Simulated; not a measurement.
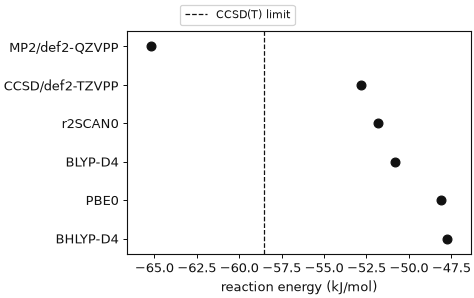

Electronic reaction energy of C₂H₉NSi (CCN[SiH3]) + C₂H₆Ge (C[CH2][GeH]) [singlet] → C₄H₁₀Ge (C[CH2][Ge][CH2]C) [singlet] + SiNH₅ (N[SiH3]) (SMILES in brackets) at several levels (functionals in def2-TZVPP unless a basis is named), isolated molecules at PBE0-D4 triple-zeta geometries, minima by their frequencies, no zero-point or thermal terms. The line is frozen-core CCSD(T) at the basis limit (MP2 extrapolated from triple and quadruple zeta, plus CCSD(T) less MP2 in a smaller set). No dispersion term is added to r2SCAN0 and PBE0. The distance of MP2/def2-QZVPP and CCSD/def2-TZVPP to the limit includes basis error.

**Which level comes closest to the line (CCSD(T) limit), and which misses most?**

Closest CCSD/def2-TZVPP (−52.8 kJ/mol), against −58.5 kJ/mol; farthest BHLYP-D4 (−47.7 kJ/mol).

**Give the values.**

```tsv
level	kJ/mol	less CCSD(T) limit
MP2/def2-QZVPP	−65.2	−6.7
CCSD/def2-TZVPP	−52.8	5.7
r2SCAN0	−51.8	6.7
BLYP-D4	−50.8	7.7
PBE0	−48.1	10.4
BHLYP-D4	−47.7	10.8
CCSD(T) limit	−58.5	0.0
```

Known limits of this run: no scalar relativity up to krypton; outer-core shells are correlated without core-valence functions, which makes the correlated values less sure; one conformer of each flexible molecule.
